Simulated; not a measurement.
# YMgAu: a trial structure relaxed, part 2 of 4

Aim: relax YMgAu from this start, KLiTe type (P4/nmm, No. 129), and see where it ends.

DFT PBE, scalar-relativistic, plane waves, PAW.

## 3. A loose first relaxation

Input file input.yaml:

```yaml
crystal:
  lattice:
    - [4.4263572141, 0.0, 0.0]
    - [0.0, 4.4263572141, 0.0]
    - [0.0, 0.0, 7.0589375122]
  atoms:
    - { symbol: "Y", position: [0.0, 0.0, 0.0] }
    - { symbol: "Y", position: [0.5, 0.5, 0.0] }
    - { symbol: Mg, position: [0.5, 0.0, 0.67] }
    - { symbol: Mg, position: [0.0, 0.5, 0.33] }
    - { symbol: Au, position: [0.5, 0.0, 0.2056] }
    - { symbol: Au, position: [0.0, 0.5, 0.7944] }
basis:
  ecutwfc: 420
kpoints:
  mp_grid: { grid: [4, 4, 4] }
hamiltonian:
  xc: pbe
scf:
  occupations: { method: gaussian, width: 0.1 }
  lower_state_search: "off"
output:
  forces: true
  stress: true
  eigenvalues: true
relax:
  adjacent_minimum: "off"
  f_tol: 0.04
  max_steps: 70
  cell: { stress_tol: 0.4 }
```

Run with:

```console
> dft run input.yaml --threads 1 --pin off --max-ram 2560MiB --backend cpu --events-out ev --progress --plain --runs-dir out
```

Standard output:

```text
Warning: RAYON_NUM_THREADS=1 ignored (pool sized by the plan → 1); use --threads N
Engine: dft, aarch64-unknown-linux-gnu
Pseudopotentials: kind: paw
Pseudopotential: Y, paw, valence charge 11, recommended cutoff 420 eV (normal), Y.paw
Pseudopotential: Mg, paw, valence charge 10, recommended cutoff 420 eV (normal), Mg.paw
Pseudopotential: Au, paw, valence charge 19, recommended cutoff 420 eV (normal), Au.paw
Functional definition: PBE
  parameter kappa = 0.804
  parameter beta = 0.06672455060314922
  exchange = pbe_x(kappa = kappa, mu = beta*pi^2/3)
  correlation = pbe_c(beta = beta)
Crystal: 6 atoms, lattice volume = 138.303 Å³
Basis set: ecut = 420 eV, 2711 PW (Γ), exchange–correlation on 60×60×96 points (8 copies of the dense FFT grid, shifted against one another)
Bands: 48, of which v1, the nominal top of the filled ones, is band 40 counted from 1 (39 counted from 0)
Symmetry: 16 space group operations
Space group: P4/nmm (ITA 129), of the structure as read, at distance tolerance 5.2e-5 Å
k-points: 18 of 64
Non-local potential: Y, projectors of the file, l = 0: 3, l = 1: 2, l = 2: 2, l = 3: 1
Non-local potential: Mg, projectors of the file, l = 0: 3, l = 1: 2, l = 2: 1
Non-local potential: Au, projectors of the file, l = 0: 3, l = 1: 2, l = 2: 2, l = 3: 1
PAW form: soft (Blöchl's): semilocal exchange-correlation on the pseudo side does not see the compensation charge
PAW one-centre angular grid: Y, 590 points (default); XC on 64 Gauss nodes
PAW one-centre angular grid: Mg, 110 points (default); XC on 64 Gauss nodes
PAW one-centre angular grid: Au, 590 points (default); XC on 64 Gauss nodes
Initial density: superposition of atomic densities (neutral atoms: chi_scale 0, normalization atom), corrected by the library's trained network
Initial wavefunctions: pseudopotential atomic-orbital guess
Functional: x = pbe(κ = 0.804, μ = 0.2195149727645171), c = pbe(β = 0.06672455060314922)
SCF iter   1: F=—  HF=-37843.307199 eV  |F-HF|=—  |Δ(HF+E_count)|=         —  Δρ=3.63e-3  dr2=6.42e-2  ethr=1.77e-3  ⟨swp⟩=6.1  Hψ=2958  notcnv=0
preconditioner: auto → Kerker (q_TF=auto, 2.490 Å⁻¹)  [metal: Δε(μ)=0.078 eV  Ē_g=6.530 eV  σ=0.100 eV  W_gap=0.37  n_scr=36 (ndim 8)  ℏωp=17.9 eV  f_vac=0.005  D(μ)=2.83/eV (n_scr^D=16)]
SCF iter   2: F=—  HF=-37843.301586 eV  |F-HF|=—  |Δ(HF+E_count)|=   5.61e-3  Δρ=2.09e-3  dr2=2.35e-2  ethr=8.02e-5  ⟨swp⟩=2.0  Hψ=1111  notcnv=0
SCF iter   3: F=—  HF=-37843.298647 eV  |F-HF|=—  |Δ(HF+E_count)|=   2.94e-3  Δρ=5.51e-4  dr2=4.92e-4  ethr=2.94e-5  ⟨swp⟩=2.0  Hψ=1104  notcnv=0
SCF iter   4: F=—  HF=-37843.298688 eV  |F-HF|=—  |Δ(HF+E_count)|=   4.11e-5  Δρ=2.29e-4  dr2=8.54e-5  ethr=6.15e-7  ⟨swp⟩=2.1  Hψ=1215  notcnv=0
SCF iter   5: F=—  HF=-37843.298772 eV  |F-HF|=—  |Δ(HF+E_count)|=   8.46e-5  Δρ=7.02e-5  dr2=9.79e-6  ethr=1.07e-7  ⟨swp⟩=2.0  Hψ=1111  notcnv=0
SCF iter   6: F=—  HF=-37843.298774 eV  |F-HF|=—  |Δ(HF+E_count)|=   1.92e-6  Δρ=2.45e-5  dr2=2.47e-6  ethr=1.22e-8  ⟨swp⟩=2.0  Hψ=1116  notcnv=0
SCF iter   7: F=—  HF=-37843.298774 eV  |F-HF|=—  |Δ(HF+E_count)|=   3.08e-8  Δρ=8.57e-6  dr2=3.94e-7  ethr=3.08e-9  ⟨swp⟩=2.5  Hψ=1161  notcnv=0
SCF iter   8: F=-37843.298774 eV  HF=-37843.298774 eV  |F-HF|=1.86e-8  |Δ(HF+E_count)|=   1.91e-8  Δρ=3.86e-6  dr2=2.74e-8  ethr=1.25e-10  ⟨swp⟩=8.8  Hψ=3163  notcnv=0
SCF 1 converged in 8 iterations: F = -37843.298774 eV  dr2 = 2.74e-8
relax step   1: F+E_penalty+E_count = -37843.29877434 eV  Δ(F+E_penalty+E_count) = +0.000e0 eV  max|allowed force component| = 3.932e0 eV/Å  Δτ_max = 0.0000 Å  P = +18.820 GPa  Ω = 138.303 Å³  (8 SCF iters, dr2 threshold 1.00e-7 eV, accepted)
Crystal: 6 atoms, lattice volume = 151.585 Å³
Basis set: ecut = 420 eV, 2951 PW (Γ), exchange–correlation on 60×60×96 points (8 copies of the dense FFT grid, shifted against one another)
Initial density: handed on by an earlier stage of this run
Initial wavefunctions: those handed on with the density
iter 1 solved again at ethr=2.00e-3 eV; its pass at ethr=3.10e-3 eV (dr2=1.60e0 eV) is discarded
SCF iter   1: F=—  HF=-37845.878600 eV  |F-HF|=—  |Δ(HF+E_count)|=         —  Δρ=2.97e-2  dr2=1.63e0  ethr=2.00e-3  ⟨swp⟩=1.0  Hψ=3847  notcnv=0
preconditioner: auto → Kerker (q_TF=auto, 2.453 Å⁻¹)  [metal: Δε(μ)=0.068 eV  Ē_g=6.305 eV  σ=0.100 eV  W_gap=0.37  n_scr=36 (ndim 8)  ℏωp=17.1 eV  f_vac=0.000  D(μ)=5.77/eV (n_scr^D=44)]
SCF iter   2: F=—  HF=-37845.484353 eV  |F-HF|=—  |Δ(HF+E_count)|=   3.94e-1  Δρ=1.53e-2  dr2=3.70e-1  ethr=2.00e-3  ⟨swp⟩=2.0  Hψ=1251  notcnv=0
SCF iter   3: F=—  HF=-37845.368172 eV  |F-HF|=—  |Δ(HF+E_count)|=   1.16e-1  Δρ=2.74e-3  dr2=1.65e-2  ethr=4.62e-4  ⟨swp⟩=2.0  Hψ=1402  notcnv=0  defer=38
SCF iter   4: F=—  HF=-37845.365622 eV  |F-HF|=—  |Δ(HF+E_count)|=   2.55e-3  Δρ=7.63e-4  dr2=1.50e-3  ethr=2.07e-5  ⟨swp⟩=2.0  Hψ=1099  notcnv=0  defer=38
SCF iter   5: F=—  HF=-37845.365458 eV  |F-HF|=—  |Δ(HF+E_count)|=   1.64e-4  Δρ=1.64e-4  dr2=9.83e-5  ethr=1.88e-6  ⟨swp⟩=2.0  Hψ=1142  notcnv=0  defer=38
SCF iter   6: F=—  HF=-37845.365626 eV  |F-HF|=—  |Δ(HF+E_count)|=   1.69e-4  Δρ=4.14e-5  dr2=5.81e-6  ethr=1.23e-7  ⟨swp⟩=2.1  Hψ=1189  notcnv=0  defer=38
SCF iter   7: F=—  HF=-37845.365626 eV  |F-HF|=—  |Δ(HF+E_count)|=   7.40e-7  Δρ=1.35e-5  dr2=7.80e-7  ethr=7.50e-10  ⟨swp⟩=10.1  Hψ=3665  notcnv=0
SCF iter   8: F=-37845.365626 eV  HF=-37845.365626 eV  |F-HF|=1.84e-8  |Δ(HF+E_count)|=   7.85e-8  Δρ=5.93e-6  dr2=6.87e-8  ethr=7.50e-10  ⟨swp⟩=3.8  Hψ=2499  notcnv=0
SCF 2 converged in 8 iterations: F = -37845.365626 eV  dr2 = 6.87e-8
relax step   2: F+E_penalty+E_count = -37845.36562566 eV  Δ(F+E_penalty+E_count) = -2.067e0 eV  max|allowed force component| = 1.184e0 eV/Å  Δτ_max = 0.1950 Å  P = +4.353 GPa  Ω = 151.585 Å³  energy of the carried Pulay correction = -1.756e-3 eV  (8 SCF iters, dr2 threshold 6.00e-7 eV, accepted)
Crystal: 6 atoms, lattice volume = 153.639 Å³
Basis set: ecut = 420 eV, 2975 PW (Γ), exchange–correlation on 60×60×96 points (8 copies of the dense FFT grid, shifted against one another)
iter 1 solved again at ethr=5.66e-4 eV; its pass at ethr=3.10e-3 eV (dr2=4.53e-1 eV) is discarded
SCF iter   1: F=—  HF=-37845.978781 eV  |F-HF|=—  |Δ(HF+E_count)|=         —  Δρ=1.77e-2  dr2=4.55e-1  ethr=5.66e-4  ⟨swp⟩=1.0  Hψ=4274  notcnv=0
preconditioner: auto → Kerker (q_TF=auto, 2.447 Å⁻¹)  [metal: Δε(μ)=0.035 eV  Ē_g=5.862 eV  σ=0.100 eV  W_gap=0.19  n_scr=36 (ndim 8)  ℏωp=16.9 eV  f_vac=0.000  D(μ)=5.75/eV (n_scr^D=36)]
SCF iter   2: F=—  HF=-37845.877264 eV  |F-HF|=—  |Δ(HF+E_count)|=   1.02e-1  Δρ=9.63e-3  dr2=1.46e-1  ethr=5.66e-4  ⟨swp⟩=2.0  Hψ=939  notcnv=0
SCF iter   3: F=—  HF=-37845.837828 eV  |F-HF|=—  |Δ(HF+E_count)|=   3.94e-2  Δρ=1.35e-3  dr2=8.76e-3  ethr=1.82e-4  ⟨swp⟩=2.1  Hψ=1510  notcnv=0
SCF iter   4: F=—  HF=-37845.836494 eV  |F-HF|=—  |Δ(HF+E_count)|=   1.33e-3  Δρ=5.69e-4  dr2=1.15e-3  ethr=1.10e-5  ⟨swp⟩=2.2  Hψ=1321  notcnv=0
SCF iter   5: F=—  HF=-37845.836282 eV  |F-HF|=—  |Δ(HF+E_count)|=   2.12e-4  Δρ=1.70e-4  dr2=6.86e-5  ethr=1.44e-6  ⟨swp⟩=2.0  Hψ=1143  notcnv=0
SCF iter   6: F=—  HF=-37845.836446 eV  |F-HF|=—  |Δ(HF+E_count)|=   1.65e-4  Δρ=5.08e-5  dr2=7.66e-6  ethr=8.58e-8  ⟨swp⟩=2.1  Hψ=1272  notcnv=0
SCF iter   7: F=—  HF=-37845.836445 eV  |F-HF|=—  |Δ(HF+E_count)|=   1.02e-6  Δρ=1.84e-5  dr2=6.81e-7  ethr=9.57e-9  ⟨swp⟩=2.0  Hψ=1534  notcnv=0
SCF iter   8: F=-37845.836445 eV  HF=-37845.836445 eV  |F-HF|=2.81e-9  |Δ(HF+E_count)|=   8.79e-8  Δρ=6.25e-6  dr2=6.73e-8  ethr=7.50e-10  ⟨swp⟩=6.4  Hψ=3091  notcnv=0
SCF 3 converged in 8 iterations: F = -37845.836445 eV  dr2 = 6.73e-8
relax step   3: F+E_penalty+E_count = -37845.83644543 eV  Δ(F+E_penalty+E_count) = -4.708e-1 eV  max|allowed force component| = 2.268e-1 eV/Å  Δτ_max = 0.1972 Å  P = +1.345 GPa  Ω = 153.639 Å³  energy of the carried Pulay correction = -2.013e-3 eV  (8 SCF iters, dr2 threshold 6.00e-7 eV, accepted)
[... 12 lines left out ...]
relax step   4: F+E_penalty+E_count = -37845.87455958 eV  Δ(F+E_penalty+E_count) = -3.811e-2 eV  max|allowed force component| = 1.285e-1 eV/Å  Δτ_max = 0.0338 Å  P = +0.705 GPa  Ω = 156.015 Å³  energy of the carried Pulay correction = -2.307e-3 eV  (7 SCF iters, dr2 threshold 6.00e-7 eV, accepted)
[... 13 lines left out ...]
relax step   5: F+E_penalty+E_count = -37845.90921390 eV  Δ(F+E_penalty+E_count) = -3.465e-2 eV  max|allowed force component| = 1.217e-1 eV/Å  Δτ_max = 0.0627 Å  P = -0.532 GPa  Ω = 162.033 Å³  energy of the carried Pulay correction = -3.029e-3 eV  (7 SCF iters, dr2 threshold 6.00e-7 eV, accepted)
[... 10 lines left out ...]
relax step   6: F+E_penalty+E_count = -37845.91535859 eV  Δ(F+E_penalty+E_count) = -6.145e-3 eV  max|allowed force component| = 5.798e-2 eV/Å  Δτ_max = 0.0176 Å  P = -0.357 GPa  Ω = 161.811 Å³  energy of the carried Pulay correction = -3.003e-3 eV  (6 SCF iters, dr2 threshold 6.00e-7 eV, accepted)
[... 11 lines left out ...]
relax step   7: F+E_penalty+E_count = -37845.91705030 eV  Δ(F+E_penalty+E_count) = -1.692e-3 eV  max|allowed force component| = 1.387e-2 eV/Å  Δτ_max = 0.0106 Å  P = +0.059 GPa  Ω = 160.854 Å³  energy of the carried Pulay correction = -2.890e-3 eV  (6 SCF iters, dr2 threshold 4.22e-7 eV, accepted)
Basis set: ecut = 420 eV, 3131 PW (Γ), exchange–correlation on 72×72×96 points (8 copies of the dense FFT grid, shifted against one another)
Initial wavefunctions: pseudopotential atomic-orbital guess (no wavefunctions were taken with the density)
iter 1 solved again at ethr=2.46e-7 eV; its pass at ethr=3.10e-3 eV (dr2=1.97e-4 eV) is discarded
SCF iter   1: F=—  HF=-37845.899301 eV  |F-HF|=—  |Δ(HF+E_count)|=         —  Δρ=1.45e-3  dr2=1.16e-4  ethr=2.46e-7  ⟨swp⟩=3.0  Hψ=5060  notcnv=0
preconditioner: auto → Kerker (q_TF=auto, 2.428 Å⁻¹)  [metal: Δε(μ)=0.064 eV  Ē_g=5.659 eV  σ=0.100 eV  W_gap=0.33  n_scr=36 (ndim 8)  ℏωp=16.6 eV  f_vac=0.000  D(μ)=3.57/eV (n_scr^D=20)]
SCF iter   2: F=—  HF=-37845.916897 eV  |F-HF|=—  |Δ(HF+E_count)|=   1.76e-2  Δρ=7.37e-4  dr2=2.19e-5  ethr=1.45e-7  ⟨swp⟩=2.0  Hψ=1157  notcnv=0
SCF iter   3: F=—  HF=-37845.922510 eV  |F-HF|=—  |Δ(HF+E_count)|=   5.61e-3  Δρ=9.31e-5  dr2=1.43e-6  ethr=2.74e-8  ⟨swp⟩=2.0  Hψ=1151  notcnv=0
SCF iter   4: F=—  HF=-37845.922612 eV  |F-HF|=—  |Δ(HF+E_count)|=   1.02e-4  Δρ=1.06e-5  dr2=2.94e-7  ethr=1.79e-9  ⟨swp⟩=2.0  Hψ=1510  notcnv=0
SCF iter   5: F=—  HF=-37845.922612 eV  |F-HF|=—  |Δ(HF+E_count)|=   3.04e-7  Δρ=3.93e-6  dr2=8.20e-8  ethr=3.68e-10  ⟨swp⟩=2.1  Hψ=966  notcnv=0
SCF iter   6: F=—  HF=-37845.922612 eV  |F-HF|=—  |Δ(HF+E_count)|=   5.08e-9  Δρ=1.25e-6  dr2=7.66e-9  ethr=1.03e-10  ⟨swp⟩=2.0  Hψ=956  notcnv=0
SCF iter   7: F=-37845.922612 eV  HF=-37845.922612 eV  |F-HF|=1.02e-10  |Δ(HF+E_count)|=  7.42e-10  Δρ=3.60e-7  dr2=4.68e-10  ethr=4.80e-12  ⟨swp⟩=4.2  Hψ=2780  notcnv=0
SCF 8 converged in 7 iterations: F = -37845.922612 eV  dr2 = 4.68e-10
relax step   8: F+E_penalty+E_count = -37845.92261184 eV  Δ(F+E_penalty+E_count) = -5.562e-3 eV  max|allowed force component| = 1.376e-2 eV/Å  Δτ_max = 0.0000 Å  P = +0.127 GPa  Ω = 160.854 Å³  stress off target by 1.70e-1 GPa  SCF on the basis re-selected at this cell (its energy is not comparable with the rows above)  (7 SCF iters)
basis re-selected at this cell: Δ(F+E_penalty+E_count) = -5.562e-3 eV, ΔP = +0.068 GPa vs the last step (what re-selecting the basis moved, of the pressure what is left beyond the Pulay correction that the steps carried, after the strain that the cell walked since its last selection, with what the two solves' SCF thresholds leave and, on support functions, any second-order correction that the steps lacked; it is no measure of the basis error at this ecutwfc). The dense FFT grid was sized anew with the basis: this SCF ran on 36×36×48 points, the steps before it on 30×30×48, so part of this shift can come from that change (see relax.cell in the input reference). This SCF's stress stands 1.70e-1 GPa from its target on what of the cell is left free (relax.cell.stress_tol is 4.00e-1 GPa) and its largest allowed force component is 1.38e-2 eV/Å (relax.f_tol is 4.00e-2 eV/Å): within both
SCF converged after 7 iterations
Free energy (F): -37845.922612 eV
Harris-Foulkes:  -37845.922612 eV  (|F-HF|=1.02e-10)
Internal energy: -37845.904747 eV  (E = F + TS)
E sigma→0 (E₀):  -37845.913679 eV
Entropy (-TS):   -0.017865 eV (-2.978 meV/atom)
Fermi energy:    9.499405 eV
--- Per-component energies (eV) ---
  E_band       = -1745.918779
  E_kinetic    = 1969.855100
  E_local      = -10246.571877  (includes V_loc(G=0)·N_el)
  E_nonlocal   = 432.710560
  E_hartree    = 4003.863109
  E_xc         = -861.048775
  E_vxc        = -1023.775329  (∫ρ·V_xc dr)
  E_paw        = -25647.430017  (= ΣΔE_a)
  E_vpaw       = -885.865962  (= ΣTr[D̂ρ^β])
  E_aug_tail   = 0.002849  (compensation charges beyond the density's cutoff)
  E_ewald      = -7497.285697
  E_smearing   = -0.017865  (= −TS)
  E_closure    = 0.000000  (closes the sum)
  Σ components = -37845.922612   (vs F -37845.922612, Δ=0.00e0)
--- Forces (eV/Å), atoms counted from 1 ---
  atom   1  Y      0.00000000     0.00000000     0.00000000
  atom   2  Y      0.00000000     0.00000000     0.00000000
  atom   3  Mg     0.00000000     0.00000000     0.01224195
  atom   4  Mg     0.00000000     0.00000000    -0.01224195
  atom   5  Au     0.00000000     0.00000000     0.01375772
  atom   6  Au     0.00000000     0.00000000    -0.01375772
  max |Σ_I F_I| component: 0.00e0 eV/Å
--- Stress (GPa, compression-positive) ---
        0.170228       0.000000       0.000000
        0.000000       0.170228       0.000000
        0.000000       0.000000       0.040483
  P = ⅓ Tr σ = 0.1270 GPa (1.270 kbar)
--- Band table (eV; the first three rows and the last of 18) ---
  k-point 0: bands = ["-96.6799", "-96.6799", "-66.5957", "-66.5956", "-48.0993", "-48.0991", "-48.0773", "-48.0773", "-48.0772", "-48.0772", "-33.3804", "-33.3617", "-33.3617", "-33.3608", "-33.3608", "-33.3304", "-33.3293", "-33.3060", "-13.5937", "-13.5937", "-13.4254", "-13.3182", "-13.1965", "-13.1965", "2.9634", "4.3088", "4.5967", "4.6061", "4.6308", "4.7763", "4.7763", "4.7845", "4.7845", "4.8486", "4.9616", "5.4808", "6.9401", "8.1704", "9.4308", "9.4308", "9.9195", "10.3057", "10.3057", "11.3844", "11.7988", "11.8684", "12.4810", "12.4810"]
  k-point 1: bands = ["-96.6799", "-96.6799", "-66.5957", "-66.5956", "-48.0993", "-48.0991", "-48.0773", "-48.0773", "-48.0772", "-48.0772", "-33.3806", "-33.3617", "-33.3617", "-33.3608", "-33.3608", "-33.3307", "-33.3288", "-33.3060", "-13.5937", "-13.5937", "-13.4256", "-13.3182", "-13.1965", "-13.1965", "3.1831", "4.3626", "4.5584", "4.6205", "4.6445", "4.7336", "4.7336", "4.8283", "4.8359", "4.8359", "4.8708", "4.9461", "7.0516", "8.6670", "9.0965", "9.0965", "9.9205", "10.5967", "10.9044", "10.9044", "12.0442", "12.1572", "12.4326", "12.4326"]
  k-point 2: bands = ["-96.6799", "-96.6799", "-66.5957", "-66.5956", "-48.0993", "-48.0991", "-48.0773", "-48.0773", "-48.0772", "-48.0772", "-33.3808", "-33.3617", "-33.3617", "-33.3608", "-33.3608", "-33.3308", "-33.3285", "-33.3060", "-13.5937", "-13.5937", "-13.4257", "-13.3182", "-13.1965", "-13.1965", "3.6549", "4.0530", "4.4819", "4.5249", "4.6505", "4.6597", "4.7165", "4.7165", "4.8018", "4.8618", "4.8618", "4.9292", "7.1029", "8.8953", "8.8953", "9.0023", "9.9215", "10.5674", "11.4821", "11.4821", "11.8130", "12.3351", "12.3885", "12.3885"]
  k-point 17: bands = ["-96.6799", "-96.6799", "-66.5957", "-66.5957", "-48.0992", "-48.0992", "-48.0775", "-48.0775", "-48.0773", "-48.0773", "-33.3625", "-33.3625", "-33.3619", "-33.3619", "-33.3395", "-33.3395", "-33.3306", "-33.3306", "-13.6596", "-13.6596", "-13.3619", "-13.3619", "-13.1562", "-13.1562", "4.4791", "4.4791", "4.4937", "4.4937", "4.5975", "4.5975", "4.6563", "4.6563", "4.8462", "4.8462", "5.5950", "5.5950", "8.1185", "8.1185", "8.4129", "8.4129", "8.7898", "8.7898", "10.7395", "10.7395", "10.8729", "10.8729", "12.2087", "12.2087"]
--- Relaxed structure (7 steps of the walk, 7 accepted, 1 SCFs on fresh bases) ---
  F+E_penalty+E_count = -37845.92261184 eV   max|allowed force component| = 1.376e-2 eV/Å   (the final SCF, on the basis selected at the relaxed cell)
  cell:  # Å, volume = 160.8540 Å³
    - [4.8648624040245565, -1.2981556126518588e-33, 0.0]
    - [-1.2981556126518588e-33, 4.8648624040245565, 0.0]
    - [0.0, 0.0, 6.796586060945354]
  atoms:
    - { symbol: Y, position: [-2.1641939032362687e-35, -5.438811903420989e-36, -3.2766469892079914e-19] }
    - { symbol: Y, position: [0.5, 0.5, -3.2766469892079827e-19] }
    - { symbol: Mg, position: [0.5, 0.0, 0.6310105018314953] }
    - { symbol: Mg, position: [4.090439785697869e-35, 0.5, 0.3689894981685046] }
    - { symbol: Au, position: [0.5, 0.0, 0.23765741999026158] }
    - { symbol: Au, position: [-7.365057785882593e-36, 0.5, 0.7623425800097382] }
```

It took 68 s on 1 thread of Arm Neoverse V1, shared host; peak memory 0.46 GiB.

The steps of the relaxation:

```
step  energy from step 1 (eV/cell)  largest force component (eV/Å)  pressure (GPa)  volume (Å³)
   1                        0.0000                          3.9317           18.82       138.30
   2                       -2.0669                          1.1840            4.35       151.59
   3                       -2.5377                          0.2268            1.35       153.64
   4                       -2.5758                          0.1285            0.70       156.01
   5                       -2.6104                          0.1217           -0.53       162.03
   6                       -2.6166                          0.0580           -0.36       161.81
   7                       -2.6183                          0.0139            0.06       160.85
   8                       -2.6238                          0.0138            0.13       160.85
```

Step 1 is the start. Step 8 repeats the geometry before it on a plane-wave basis chosen anew for that cell, so its energy need not be comparable with the rows above.

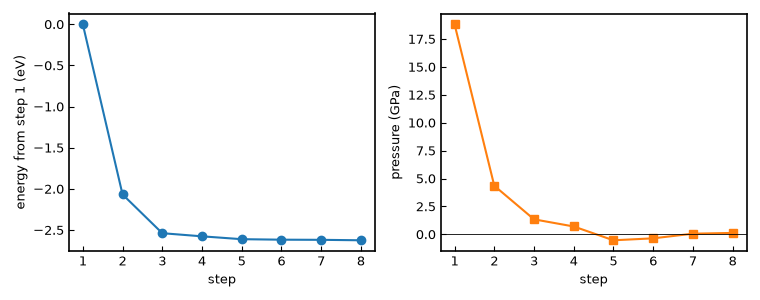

Energy and pressure along the relaxation.

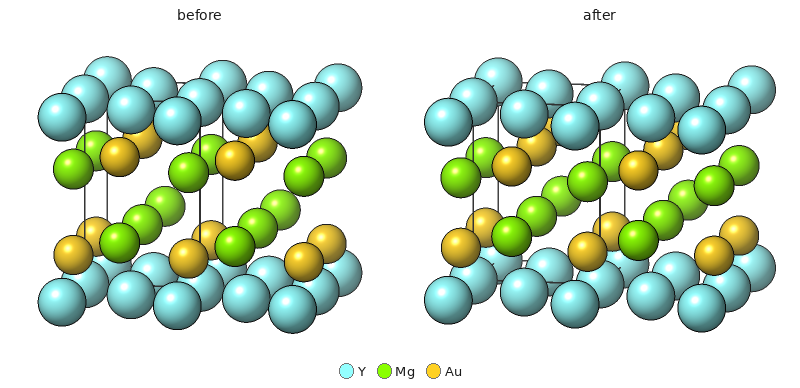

Before and after, at one scale.

|  | before | after | change |
| --- | --- | --- | --- |
| a (Å) | 4.426 | 4.865 | +9.9 % |
| b (Å) | 4.426 | 4.865 | +9.9 % |
| c (Å) | 7.059 | 6.797 | -3.7 % |
| volume (Å³/atom) | 23.05 | 26.81 | +16.3 % |
| shortest distance (Å) | 2.647 | 2.673 | +1.0 % |
| space group (0.01 Å) | P4/nmm | P4/nmm | same |

The run keeps the 16 symmetry operations of the start, so it could not have lowered the symmetry.

(Continued in part 3 of 4.)
